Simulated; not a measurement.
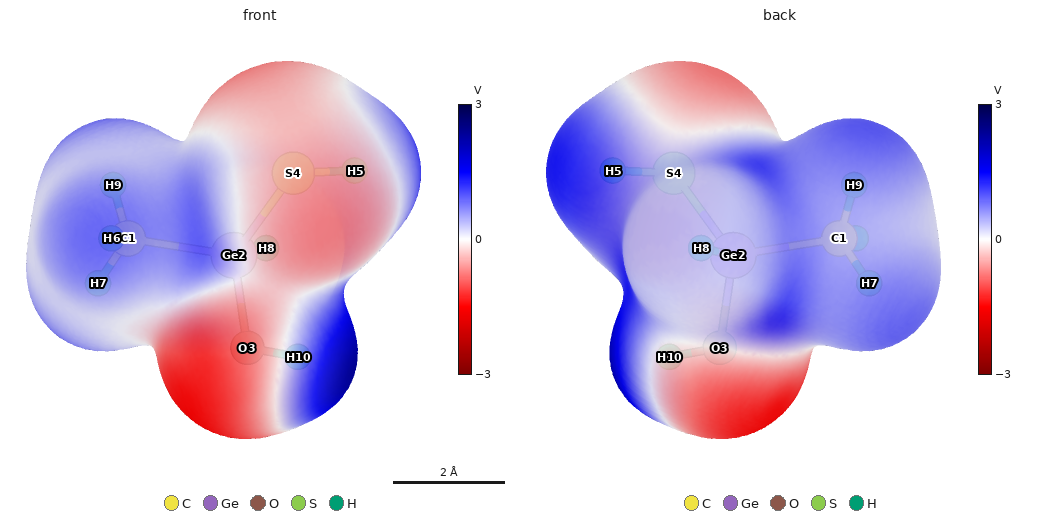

Figure 1: CH$_{6}$GeOS. The electrostatic potential painted on the density surface at 0.002 e/bohr³, seen from the front and from behind; red is negative and blue positive.

Geometry: B3LYP-D3(BJ)/def2-SVP.

Level of theory: isolated molecule in a Gaussian basis; Kohn-Sham density functional theory, functional PBE0.

```json
{"atom": "C", "x (Å)": "0.5724", "y (Å)": "-0.9542", "z (Å)": "1.2634"}
{"atom": "Ge", "x (Å)": "-0.5285", "y (Å)": "0.2135", "z (Å)": "0.1673"}
{"atom": "O", "x (Å)": "-0.0860", "y (Å)": "-0.1881", "z (Å)": "-1.5212"}
{"atom": "S", "x (Å)": "-0.0168", "y (Å)": "2.3580", "z (Å)": "0.6331"}
{"atom": "H", "x (Å)": "-1.2598", "y (Å)": "2.8188", "z (Å)": "0.3641"}
{"atom": "H", "x (Å)": "1.6298", "y (Å)": "-0.6779", "z (Å)": "1.1417"}
{"atom": "H", "x (Å)": "0.4394", "y (Å)": "-1.9971", "z (Å)": "0.9400"}
{"atom": "H", "x (Å)": "-2.0524", "y (Å)": "0.0413", "z (Å)": "0.3640"}
{"atom": "H", "x (Å)": "0.2937", "y (Å)": "-0.8605", "z (Å)": "2.3226"}
{"atom": "H", "x (Å)": "-0.3096", "y (Å)": "0.5170", "z (Å)": "-2.1428"}
```

Question: Which sites attract a positive test charge, and which a negative one?

Answer: A positive charge is drawn to the negative regions and a negative charge to the positive ones. The most negative region (about −1.5 V, or −35 kcal/mol for a unit charge) lies over O3, the most positive (about +2.2 V, or +51 kcal/mol for a unit charge) over H10. O3 is a likely acceptor of a hydrogen bond.

Question: What dipole moment does the calculation give?

Answer: Its dipole moment is 1.20 D.

Timing: the run behind this (10 atoms in its input) needed 11 s of wall time on 2 threads of Arm Neoverse V1. Launch command: `dft run input.yaml --threads 2 --pin off --max-ram 4350MiB --events-out events.jsonl --progress --plain --runs-dir runs`. The host was shared with other jobs. The program was a development build.
